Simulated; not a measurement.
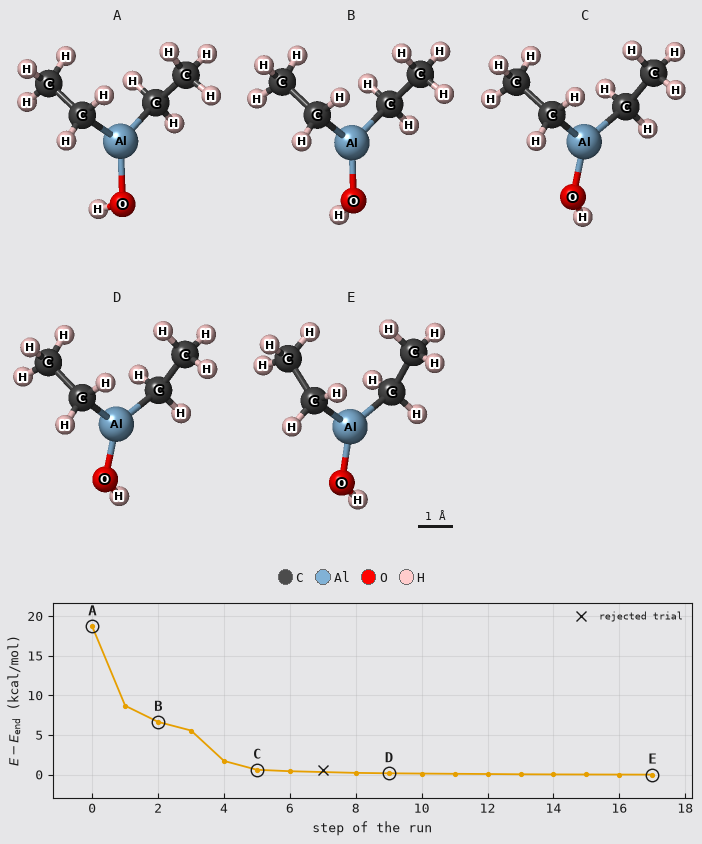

Frames of a relaxation of C₄H₁₁AlO (coarse preliminary run), marked on the history of the run. Style: ball-and-stick. Shown at a tilt.

The start comes from a force field.

Method: RKS PBE-D4/def2-SVP. Set-up: force threshold 0.03 eV/Å; at most 200 steps.

**Describe the path.**

After 16 accepted moves (17 points after the start) the energy has fallen by 18.7 kcal/mol. Largest force component: 2.2 eV/Å at the start, 0.019 eV/Å at the end. The line search rejected the trial step at point 7 of the run, counted from 0. The forces were under the threshold at step 9 (counted from 0), but the run went on from there. The largest move after the best rigid fit is that of an H atom, 0.83 Å. Largest moves by element: H 0.83 Å, O 0.49 Å, C 0.32 Å, Al 0.18 Å. Among the contacts that change: Al–O 1.909 → 1.731 Å, C–H 1.051 → 1.112 Å, C–C 1.485 → 1.540 Å, C–H 1.149 → 1.111 Å. Among the angles between lasting bonds that change: Al–O–H 99.7° → 123.3°, H–C–H 110.7° → 104.5°, C–C–Al 109.4° → 115.1°. Among other motions, groups turn about Al–O by about 90°, Al–C by about 30°. From step 0 to 2: an H atom moves most (0.28 Å), energy −12.0 kcal/mol. From step 2 to 5: the O atom moves most (0.48 Å), energy −6.04 kcal/mol. From step 5 to 9: an H atom moves most (0.17 Å), energy −0.44 kcal/mol. From step 9 to 17: an H atom moves most (0.41 Å), energy −0.17 kcal/mol.

Time and hardware: a run of the calculation behind this (17 atoms in its input) needed 73 s of wall time on 4 threads of Intel Xeon at 2.5 GHz. The command was `dft run in.yaml --threads 4 --pin off --events-out ev --progress --plain --max-ram 11315MiB`. The host was shared with other jobs. The program was a development build.
